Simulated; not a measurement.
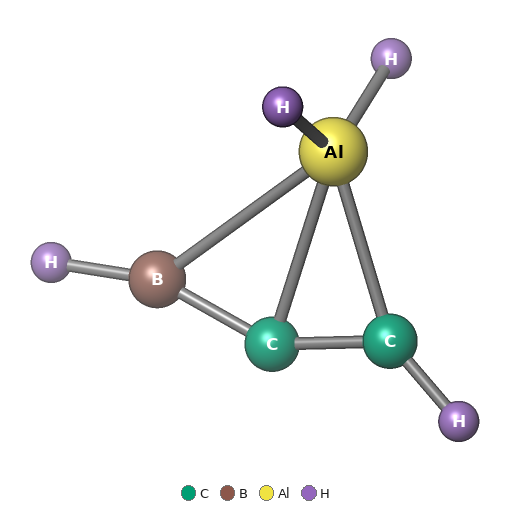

Atoms fade into the background with distance from the viewer. Computed geometry: PBE0-D4/def2-TZVP optimisation. No frequency run is at hand to confirm it as a minimum.

### List the symmetry elements and name the point group.

It has 1 mirror plane, so the point group is Cs. The group has 2 operations. The geometry is achiral, and symmetry allows a dipole moment.

Timing: the PBE0-D4/def2-TZVP run behind this (8 atoms in its input) took 27 s on 2 threads of Arm Neoverse V2. The host was shared with other jobs. The program was a development build.
